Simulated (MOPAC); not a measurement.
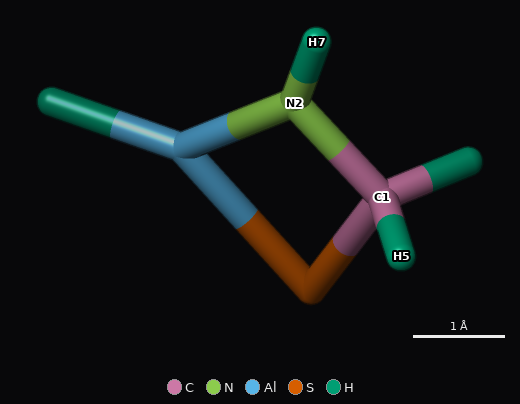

Figure 1. The input geometry (stick view, seen at a tilt; atoms are numbered from 1 in the order of the input). Sticks mark near contacts. Bond lengths as drawn: Al–H 1.57 Å, Al–N 1.76 Å, Al–S 2.17 Å, C–H 1.09 Å, C–N 1.45 Å, C–S 1.85 Å and H–N 1.00 Å.

**CH₄AlNS: geometry relaxation**

The run: geometry relaxation of CH₄AlNS. Method and program: PM7-, closed shell (MOPAC 23.2.5).

The geometry comes from this level: PBE0-D4/def2-TZVP.

Input (run.py)
```python
from ase.calculators.mopac import MOPAC
from ase.optimize import BFGS
from ase import Atoms

molecule = Atoms(
    ['C', 'N', 'Al', 'S', 'H', 'H', 'H', 'H'],
    positions=[
        [-0.384000, 0.821900, -0.401500],
        [0.729200, 0.248000, 0.333700],
        [0.162000, -1.422800, 0.377400],
        [-1.523200, -0.604000, -0.724800],
        [-0.095100, 1.244800, -1.368800],
        [-0.941200, 1.572400, 0.168100],
        [1.466300, 0.874500, 0.606000],
        [0.678200, -2.791900, 0.954000],
    ],
)
pm = MOPAC(label="job", method="PM7-", task="1SCF GRADIENTS AUX(PRECISION=6) THREADS=1")
molecule.calc = pm
opt = BFGS(molecule, trajectory="opt.traj")
done = opt.run(fmax=0.05, steps=80)
print("converged:", done)
e = molecule.get_potential_energy()
print(f"heat of formation: {e:.6f} eV")
print("forces (eV/A):")
for sym, f in zip(molecule.get_chemical_symbols(), molecule.get_forces()):
    print(f"{sym:2s} {f[0]:10.5f} {f[1]:10.5f} {f[2]:10.5f}")
print("dipole (e A):", molecule.get_dipole_moment().round(4))
print("final positions (A):")
for atom in molecule:
    print(f"{atom.symbol:2s} {atom.x:11.6f} {atom.y:11.6f} {atom.z:11.6f}")
```

Command:
```bash
export ASE_MOPAC_COMMAND="mopac PREFIX.mop > /dev/null 2>&1"
python run.py
```

Output
```
Step          Energy          fmax
BFGS:    0         1.190830        3.879689
BFGS:    1         0.828640        1.675256
BFGS:    2         0.727199        0.945662
BFGS:    3         0.701983        0.547706
BFGS:    4         0.677216        0.510247
BFGS:    5         0.642217        0.430487
BFGS:    6         0.625178        0.460782
BFGS:    7         0.610755        0.320723
BFGS:    8         0.598031        0.404058
BFGS:    9         0.582683        0.414216
BFGS:   10         0.566424        0.496431
BFGS:   11         0.549338        0.562816
BFGS:   12         0.537374        0.341831
BFGS:   13         0.528299        0.293939
BFGS:   14         0.522612        0.247634
BFGS:   15         0.517044        0.304018
BFGS:   16         0.511997        0.255774
BFGS:   17         0.509699        0.108238
BFGS:   18         0.509157        0.058073
BFGS:   19         0.509034        0.036260
converged: True
heat of formation: 0.509034 eV
forces (eV/A):
C    -0.01844   -0.00967   -0.00815
N     0.01980   -0.02556    0.01642
Al    0.00182    0.01934   -0.00326
S     0.00926    0.02058    0.00082
H    -0.01944    0.00461    0.00473
H    -0.00585   -0.00070   -0.01954
H     0.01358    0.01237    0.00500
H    -0.00073   -0.02098    0.00397
dipole (e A): [0.7278 0.5809 0.2769]
final positions (A):
C    -0.394270    0.761317   -0.394180
N     0.895223    0.291932    0.415850
Al    0.357337   -1.280476    0.454812
S    -1.546155   -0.773244   -0.701153
H    -0.090519    1.181557   -1.369065
H    -0.949933    1.514428    0.191758
H     1.478324    1.080544    0.568781
H     0.342193   -2.833159    0.777296
```

Trajectory as extended XYZ (Å, eV, eV/Å), 20 frames, from step=0 to step=19
```
8
Properties=species:S:1:pos:R:3:forces:R:3 step=0 energy=1.19083
C    -0.3840    0.8219   -0.4015   -0.5362   1.0315  -0.5132
N     0.7292    0.2480    0.3337    2.0164  -2.3489   1.6100
Al    0.1620   -1.4228    0.3774    2.1986   1.4566   0.9012
S    -1.5232   -0.6040   -0.7248   -3.3785  -0.9403  -1.6595
H    -0.0951    1.2448   -1.3688    0.1853   0.4102  -0.4642
H    -0.9412    1.5724    0.1681   -0.2049   0.5600   0.2446
H     1.4663    0.8745    0.6060   -0.1951   0.0889  -0.1261
H     0.6782   -2.7919    0.9540   -0.0856  -0.2582   0.0072
8
Properties=species:S:1:pos:R:3:forces:R:3 step=1 energy=0.82864
C    -0.3917    0.8366   -0.4088   -0.0914  -0.5537   0.0680
N     0.7580    0.2144    0.3567    0.7391  -0.5912   0.5325
Al    0.1934   -1.4020    0.3903    0.7994   1.1571   0.1947
S    -1.5715   -0.6174   -0.7485   -1.4203  -0.6019  -0.6535
H    -0.0925    1.2507   -1.3754    0.2321   0.2589  -0.2556
H    -0.9441    1.5804    0.1716   -0.0358   0.3621   0.2307
H     1.4635    0.8758    0.6042   -0.0147   0.1147  -0.0323
H     0.6770   -2.7956    0.9541   -0.2084  -0.1460  -0.0844
8
Properties=species:S:1:pos:R:3:forces:R:3 step=2 energy=0.72720
C    -0.3946    0.8258   -0.4081   -0.3139  -0.4951  -0.0677
N     0.7779    0.1973    0.3713    0.6584   0.6401   0.2260
Al    0.2150   -1.3735    0.3961   -0.0673  -0.1408  -0.0060
S    -1.6090   -0.6326   -0.7659   -0.3183  -0.3594  -0.0984
H    -0.0869    1.2572   -1.3820    0.1365  -0.0210   0.1341
H    -0.9453    1.5895    0.1772    0.1808  -0.0383   0.0532
H     1.4629    0.8785    0.6033    0.0914   0.2212   0.0033
H     0.6721   -2.7993    0.9522   -0.3676   0.1934  -0.2445
8
Properties=species:S:1:pos:R:3:forces:R:3 step=3 energy=0.70198
C    -0.4008    0.8156   -0.4094   -0.1532  -0.3547  -0.0091
N     0.7945    0.2031    0.3792    0.0399   0.0511   0.0110
Al    0.2198   -1.3688    0.3978   -0.1979   0.3231  -0.1769
S    -1.6244   -0.6424   -0.7723    0.1227  -0.2771   0.1268
H    -0.0833    1.2585   -1.3814    0.0601  -0.1417   0.2413
H    -0.9426    1.5911    0.1795    0.2054  -0.1980  -0.0228
H     1.4642    0.8829    0.6030    0.2681   0.4754   0.0463
H     0.6648   -2.7970    0.9477   -0.3450   0.1219  -0.2167
8
Properties=species:S:1:pos:R:3:forces:R:3 step=4 energy=0.67722
C    -0.4089    0.8010   -0.4107    0.0075  -0.1073   0.0269
N     0.8091    0.2059    0.3866   -0.0817   0.0036  -0.0456
Al    0.2213   -1.3564    0.3960   -0.2336   0.2150  -0.1738
S    -1.6364   -0.6565   -0.7759    0.3123  -0.1880   0.2122
H    -0.0791    1.2569   -1.3764   -0.0137  -0.2368   0.2689
H    -0.9365    1.5889    0.1810    0.1708  -0.3083  -0.0664
H     1.4706    0.8962    0.6038    0.1889   0.4740   0.0030
H     0.6521   -2.7931    0.9398   -0.3504   0.1479  -0.2251
8
Properties=species:S:1:pos:R:3:forces:R:3 step=5 energy=0.64222
C    -0.4213    0.7764   -0.4123    0.2855   0.2507   0.1040
N     0.8335    0.2138    0.3984   -0.1287  -0.0994  -0.0492
Al    0.2184   -1.3350    0.3899   -0.0663   0.1341  -0.0650
S    -1.6491   -0.6838   -0.7771    0.3710  -0.0444   0.2139
H    -0.0729    1.2483   -1.3620   -0.0986  -0.3028   0.1485
H    -0.9229    1.5773    0.1818    0.0144  -0.3466  -0.0569
H     1.4840    0.9282    0.6043   -0.0556   0.3042  -0.0956
H     0.6225   -2.7824    0.9212   -0.3217   0.1041  -0.1997
8
Properties=species:S:1:pos:R:3:forces:R:3 step=6 energy=0.62518
C    -0.4234    0.7669   -0.4115    0.3468   0.2726   0.1331
N     0.8459    0.2186    0.4042   -0.0426  -0.0330  -0.0158
Al    0.2157   -1.3225    0.3858    0.1169   0.0529   0.0528
S    -1.6498   -0.6993   -0.7741    0.2545   0.0395   0.1318
H    -0.0711    1.2385   -1.3519   -0.0887  -0.2472  -0.0259
H    -0.9153    1.5653    0.1815   -0.1128  -0.2377   0.0179
H     1.4897    0.9501    0.6028   -0.1889   0.1344  -0.1329
H     0.6006   -2.7746    0.9074   -0.2851   0.0184  -0.1612
8
Properties=species:S:1:pos:R:3:forces:R:3 step=7 energy=0.61076
C    -0.4185    0.7638   -0.4081    0.2674   0.1305   0.1196
N     0.8549    0.2233    0.4082    0.0588   0.0832   0.0152
Al    0.2157   -1.3127    0.3838    0.2781  -0.0097   0.1548
S    -1.6448   -0.7103   -0.7690    0.0963   0.1016   0.0315
H    -0.0713    1.2261   -1.3450   -0.0339  -0.1328  -0.2073
H    -0.9119    1.5515    0.1819   -0.2110  -0.0639   0.1143
H     1.4904    0.9696    0.5990   -0.2186   0.0080  -0.1222
H     0.5776   -2.7683    0.8934   -0.2371  -0.1170  -0.1058
8
Properties=species:S:1:pos:R:3:forces:R:3 step=8 energy=0.59803
C    -0.4090    0.7643   -0.4030    0.0778  -0.0100   0.0450
N     0.8618    0.2286    0.4109    0.1221   0.1727   0.0308
Al    0.2209   -1.3054    0.3851    0.3453  -0.0570   0.2019
S    -1.6375   -0.7162   -0.7637    0.0045   0.1238  -0.0238
H    -0.0722    1.2135   -1.3438    0.0194  -0.0269  -0.2938
H    -0.9136    1.5392    0.1845   -0.2340   0.0716   0.1662
H     1.4867    0.9851    0.5937   -0.1404  -0.0264  -0.0717
H     0.5550   -2.7661    0.8804   -0.1948  -0.2478  -0.0546
8
Properties=species:S:1:pos:R:3:forces:R:3 step=9 energy=0.58268
C    -0.3958    0.7655   -0.3960   -0.2052  -0.0932  -0.0932
N     0.8713    0.2371    0.4143    0.1286   0.2032   0.0276
Al    0.2343   -1.2969    0.3906    0.3436  -0.0976   0.2097
S    -1.6271   -0.7204   -0.7571   -0.0093   0.1064  -0.0277
H    -0.0733    1.1972   -1.3481    0.0557   0.0692  -0.2736
H    -0.9206    1.5253    0.1908   -0.1810   0.1613   0.1558
H     1.4799    1.0042    0.5858    0.0258   0.0076   0.0126
H     0.5235   -2.7691    0.8637   -0.1582  -0.3568  -0.0112
8
Properties=species:S:1:pos:R:3:forces:R:3 step=10 energy=0.56642
C    -0.3850    0.7658   -0.3901   -0.4350  -0.0957  -0.2191
N     0.8842    0.2491    0.4189    0.0522   0.1582  -0.0053
Al    0.2559   -1.2874    0.4005    0.2899  -0.1320   0.1875
S    -1.6150   -0.7242   -0.7496    0.0586   0.0466   0.0224
H    -0.0736    1.1794   -1.3572    0.0540   0.1354  -0.1486
H    -0.9313    1.5115    0.2006   -0.0684   0.1833   0.0730
H     1.4735    1.0279    0.5773    0.1878   0.0606   0.0907
H     0.4834   -2.7793    0.8437   -0.1391  -0.3565  -0.0007
8
Properties=species:S:1:pos:R:3:forces:R:3 step=11 energy=0.54934
C    -0.3802    0.7649   -0.3872   -0.4955  -0.0684  -0.2581
N     0.9002    0.2652    0.4243   -0.0931   0.0635  -0.0654
Al    0.2873   -1.2772    0.4157    0.1960  -0.1584   0.1415
S    -1.5989   -0.7290   -0.7397    0.1602  -0.0571   0.1004
H    -0.0732    1.1601   -1.3696    0.0150   0.1862   0.0378
H    -0.9446    1.4975    0.2129    0.0712   0.1648  -0.0648
H     1.4698    1.0586    0.5687    0.2660   0.0645   0.1331
H     0.4317   -2.7972    0.8190   -0.1199  -0.1950  -0.0245
8
Properties=species:S:1:pos:R:3:forces:R:3 step=12 energy=0.53737
C    -0.3855    0.7639   -0.3899   -0.3009  -0.0458  -0.1557
N     0.9070    0.2757    0.4259   -0.1931  -0.0363  -0.0993
Al    0.3107   -1.2750    0.4281    0.1066  -0.0400   0.0671
S    -1.5862   -0.7316   -0.7321    0.1889  -0.1599   0.1381
H    -0.0730    1.1527   -1.3776   -0.0365   0.1934   0.1510
H    -0.9523    1.4932    0.2193    0.1367   0.1266  -0.1639
H     1.4715    1.0762    0.5658    0.1938   0.0058   0.1059
H     0.3998   -2.8122    0.8046   -0.0956  -0.0439  -0.0433
8
Properties=species:S:1:pos:R:3:forces:R:3 step=13 energy=0.52830
C    -0.3964    0.7625   -0.3956   -0.0037   0.0070  -0.0034
N     0.9046    0.2793    0.4238   -0.1667  -0.0454  -0.0826
Al    0.3231   -1.2777    0.4354    0.0418   0.0831   0.0051
S    -1.5783   -0.7341   -0.7273    0.1397  -0.2262   0.1252
H    -0.0734    1.1570   -1.3792   -0.0825   0.1588   0.1658
H    -0.9531    1.4976    0.2184    0.1177   0.0814  -0.1976
H     1.4766    1.0794    0.5680    0.0361  -0.0743   0.0362
H     0.3892   -2.8211    0.8006   -0.0825   0.0158  -0.0488
8
Properties=species:S:1:pos:R:3:forces:R:3 step=14 energy=0.52261
C    -0.4038    0.7610   -0.3994    0.1753   0.0469   0.0866
N     0.9008    0.2809    0.4213   -0.0693   0.0200  -0.0427
Al    0.3296   -1.2783    0.4391    0.0146   0.0309   0.0012
S    -1.5730   -0.7403   -0.7230    0.0724  -0.2203   0.0869
H    -0.0749    1.1636   -1.3764   -0.1001   0.1231   0.1112
H    -0.9505    1.5027    0.2137    0.0573   0.0622  -0.1743
H     1.4806    1.0786    0.5704   -0.0772  -0.1172  -0.0172
H     0.3834   -2.8252    0.7983   -0.0731   0.0543  -0.0518
8
Properties=species:S:1:pos:R:3:forces:R:3 step=15 energy=0.51704
C    -0.4072    0.7606   -0.4011    0.2676   0.0365   0.1395
N     0.8966    0.2844    0.4182    0.0096   0.0279  -0.0006
Al    0.3376   -1.2787    0.4436    0.0159  -0.0163   0.0120
S    -1.5648   -0.7508   -0.7162    0.0003  -0.1640   0.0353
H    -0.0785    1.1711   -1.3722   -0.0946   0.0904   0.0253
H    -0.9477    1.5078    0.2064   -0.0154   0.0597  -0.1179
H     1.4828    1.0774    0.5718   -0.1284  -0.1042  -0.0482
H     0.3733   -2.8289    0.7936   -0.0551   0.0701  -0.0453
8
Properties=species:S:1:pos:R:3:forces:R:3 step=16 energy=0.51200
C    -0.4047    0.7609   -0.3998    0.2237  -0.0046   0.1240
N     0.8936    0.2897    0.4154    0.0693   0.0172   0.0348
Al    0.3489   -1.2784    0.4498    0.0134  -0.0856   0.0253
S    -1.5537   -0.7649   -0.7071   -0.0405  -0.0620  -0.0089
H    -0.0840    1.1780   -1.3683   -0.0677   0.0551  -0.0476
H    -0.9464    1.5120    0.1978   -0.0663   0.0545  -0.0496
H     1.4824    1.0783    0.5715   -0.1074  -0.0523  -0.0479
H     0.3561   -2.8328    0.7849   -0.0244   0.0776  -0.0300
8
Properties=species:S:1:pos:R:3:forces:R:3 step=17 energy=0.50970
C    -0.3987    0.7618   -0.3967    0.0885  -0.0296   0.0549
N     0.8924    0.2923    0.4142    0.0668  -0.0256   0.0425
Al    0.3552   -1.2798    0.4535    0.0154  -0.0402   0.0168
S    -1.5473   -0.7725   -0.7020   -0.0312   0.0102  -0.0192
H    -0.0884    1.1818   -1.3675   -0.0384   0.0257  -0.0498
H    -0.9474    1.5146    0.1927   -0.0570   0.0328  -0.0153
H     1.4801    1.0783    0.5702   -0.0371   0.0040  -0.0212
H     0.3464   -2.8337    0.7797   -0.0069   0.0227  -0.0087
8
Properties=species:S:1:pos:R:3:forces:R:3 step=18 energy=0.50916
C    -0.3951    0.7614   -0.3947    0.0004  -0.0171   0.0037
N     0.8946    0.2930    0.4153    0.0482  -0.0133   0.0295
Al    0.3584   -1.2794    0.4552   -0.0056  -0.0501   0.0074
S    -1.5455   -0.7745   -0.7005    0.0023   0.0269  -0.0043
H    -0.0899    1.1812   -1.3686   -0.0262   0.0124  -0.0136
H    -0.9493    1.5140    0.1921   -0.0231   0.0111  -0.0187
H     1.4787    1.0812    0.5688    0.0009   0.0110  -0.0017
H     0.3404   -2.8341    0.7765    0.0031   0.0191  -0.0025
8
Properties=species:S:1:pos:R:3:forces:R:3 step=19 energy=0.50903
C    -0.3943    0.7613   -0.3942   -0.0184  -0.0097  -0.0081
N     0.8952    0.2919    0.4158    0.0198  -0.0256   0.0164
Al    0.3573   -1.2805    0.4548    0.0018   0.0193  -0.0033
S    -1.5462   -0.7732   -0.7012    0.0093   0.0206   0.0008
H    -0.0905    1.1816   -1.3691   -0.0194   0.0046   0.0047
H    -0.9499    1.5144    0.1918   -0.0059  -0.0007  -0.0195
H     1.4783    1.0805    0.5688    0.0136   0.0124   0.0050
H     0.3422   -2.8332    0.7773   -0.0007  -0.0210   0.0040
```

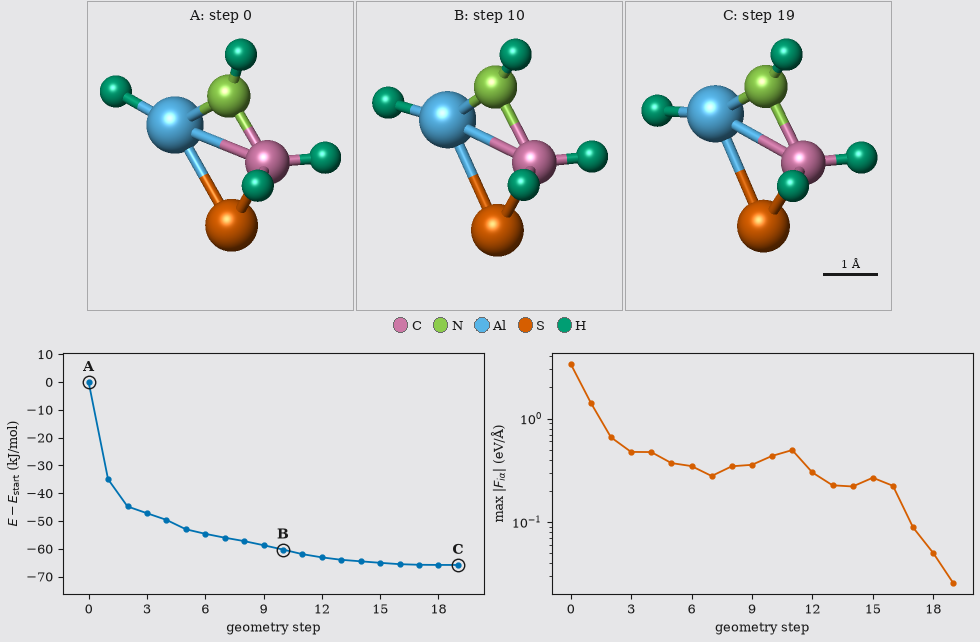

Figure 2. Frames of the relaxation (ball-and-stick view, seen at an oblique angle) above the curves, on which the letters mark them (steps are counted from 0).

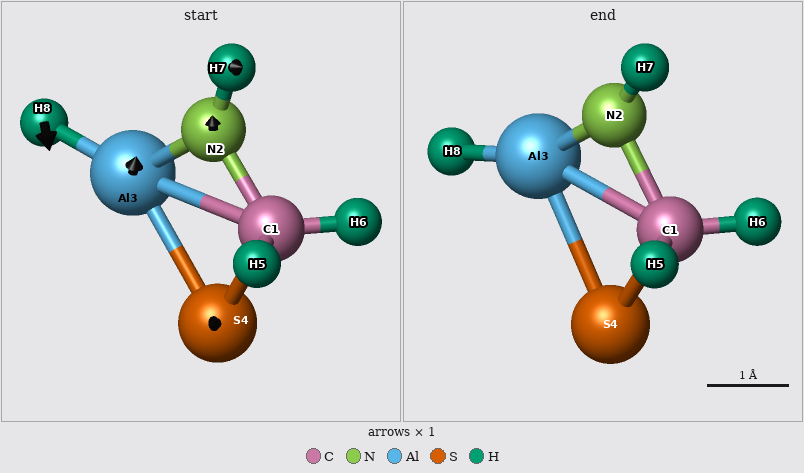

Figure 3. Before (left) and after (right) the relaxation, at one scale (ball-and-stick view, seen at an oblique angle). The black arrows give the displacements, at true length. Over 19 geometry steps the energy falls by 65.8 kJ/mol. The largest force component goes from 3.4 to 0.026 eV/Å. The largest move after the best rigid fit is that of H8, 0.38 Å. Largest moves by element: H 0.38 Å, Al 0.26 Å, N 0.19 Å, S 0.18 Å, C 0.06 Å. Among the contacts that change: C1–N2 1.452 → 1.594 Å, Al3–S4 2.174 → 2.284 Å, N2–Al3 1.765 → 1.662 Å, C1–Al3 2.438 → 2.336 Å. Among the angles that change: S4–Al3–H8 140.2° → 108.2°, N2–Al3–H8 136.7° → 159.1°, C1–Al3–H8 172.8° → 157.9°. (Atoms are counted from 1 in the order of the input.)

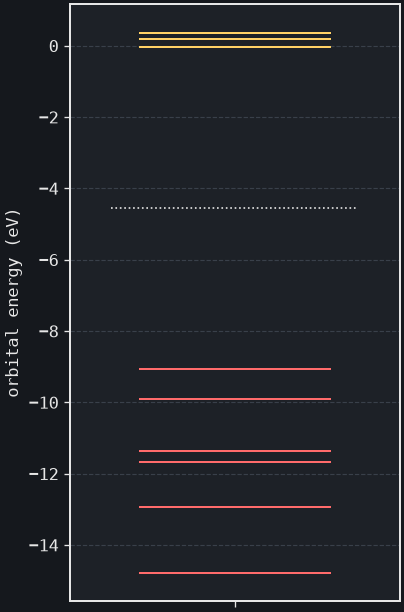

Figure 4. Orbital energies near the frontier; the dotted line parts filled from empty levels, and levels within 0.02 eV of each other stand side by side. Highest filled −9.06 eV, lowest empty −0.03 eV, 9.03 eV apart.

Summary

- outcome: converged
- total energy: −22.237107 hartree
- dispersion energy: 0.000000 hartree
- heat of formation: 11.74 kcal/mol
- basis functions: 30
- largest force: 0.036 eV/Å
- HOMO: −9.06 eV
- LUMO: −0.03 eV
- dipole moment: 4.67 D
- hardware: 1 thread of Arm Neoverse N1, 54 GiB of memory available, shared host
- wall time: 2 s
- peak memory: 0.12 GiB

Notes

MOPAC's energies along a path are heats of formation.
